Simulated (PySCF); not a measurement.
**C7H5F3, charge +1, doublet, SMILES `FC(F)(F)[C+]1[CH]C=CC=C1`: what the electrons do**

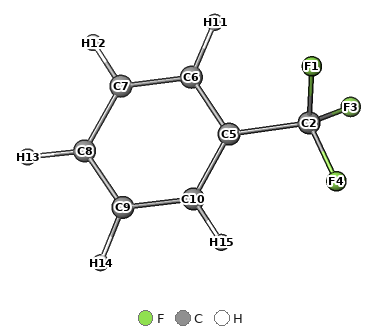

The molecule, with its atoms numbered as below. No frequency check shows the geometry to be a minimum.

Coordinates in Å:

```
F1      -1.9067   -0.6523    1.0669
C2      -1.4835    0.0010   -0.0175
F3      -1.9247   -0.6479   -1.0880
F4      -2.0069    1.2148   -0.0097
C5       0.0510    0.0337    0.0074
C6       0.7655   -1.1658    0.0285
C7       2.1525   -1.1996   -0.0576
C8       2.8322    0.0077    0.0142
C9       2.1108    1.1954   -0.0166
C10      0.7207    1.2438    0.0775
H11      0.2386   -2.0942    0.2448
H12      2.6934   -2.1344   -0.0880
H13      3.9147    0.0043    0.0622
H14      2.6299    2.1195   -0.2697
H15      0.1730    2.1763    0.1128
```

### 1. Bonding charge

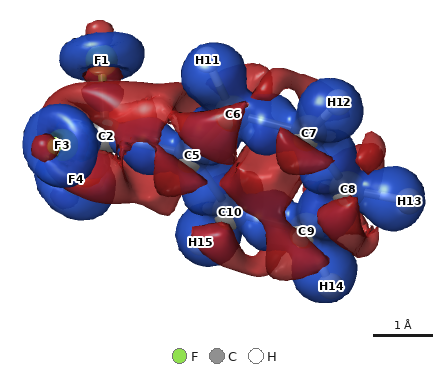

Deformation density (molecule less spherical, spin-averaged free atoms at the same positions), surfaces at ±0.08 e/Å³; blue: gain, red: loss.

Method: B3LYP/def2-SVPD; geometry: GFN2-xTB; program: PySCF. The stability of the open-shell solution wasn't checked. GFN2-xTB doesn't know the spin state, so this open-shell geometry is rough.

> How much density has each bond gained at its critical point, relative to the free atoms?

The five largest and four smallest: C6–H11: +0.78 e/Å³ at the bond critical point (bond length 1.09 Å). C10–H15: +0.78 e/Å³ at the bond critical point (bond length 1.08 Å). C7–H12: +0.78 e/Å³ at the bond critical point (bond length 1.08 Å). C9–H14: +0.78 e/Å³ at the bond critical point (bond length 1.09 Å). C8–H13: +0.78 e/Å³ at the bond critical point (bond length 1.08 Å). C2–C5: +0.58 e/Å³ at the bond critical point (bond length 1.53 Å). C2–F4: +0.18 e/Å³ at the bond critical point (bond length 1.32 Å). C2–F3: +0.17 e/Å³ at the bond critical point (bond length 1.33 Å). F1–C2: +0.16 e/Å³ at the bond critical point (bond length 1.33 Å). In all, 3.4 electrons gather in the regions of gain relative to the promolecule of neutral atoms (the regions of loss give up this much and the cation's charge besides).

> Where do the Hirshfeld charges lie?

The highest Hirshfeld charge is on C2 (+0.29 e), the lowest on F1 (−0.07 e).

### 2. Electrostatic potential

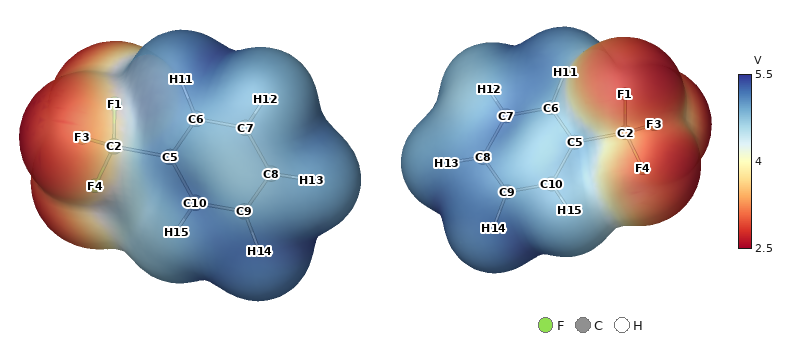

Electrostatic potential on the surface of electron density 0.001 a.u. (back view left, front view right).

> Where are the extremes of the potential on the surface?

Highest: 5.40 V, 1.5 Å from H14. Lowest: 2.58 V, 1.6 Å from F3, and at like points elsewhere. Further minima include 4.63 V, over C7, off the plane of its three bonds (2.0 Å). The surface is sampled at points, so like sites can differ by a few per cent and only the strongest of them is named.

> What volume does the surface enclose?

About 146 Å³.

### 3. Spin density

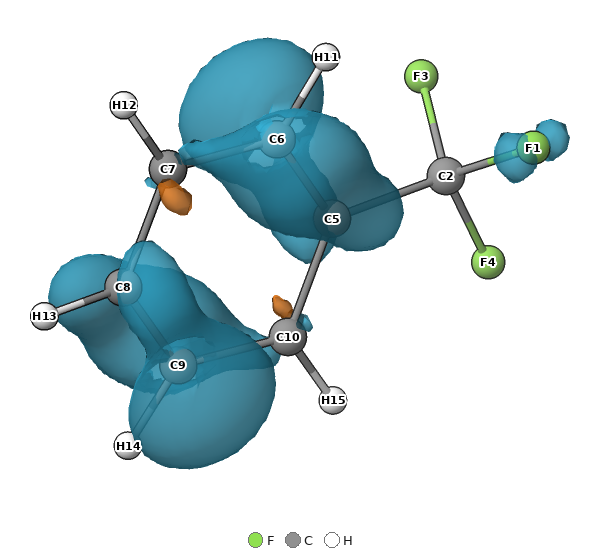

Spin density ρα − ρβ at ±0.03 e/Å³ (light blue: excess α, orange: excess β).

> How is the spin shared among the atoms?

Hirshfeld spin populations: C9 +0.32, C6 +0.31, C8 +0.11, C5 +0.10 and C10 +0.04. ⟨S²⟩ = 0.76, against 0.75 for a pure state.

Run time: the PySCF run behind this (15 atoms in its input) needed 2.1 min (wall time) on one thread of Intel Xeon. The host was shared, so the time is rough.
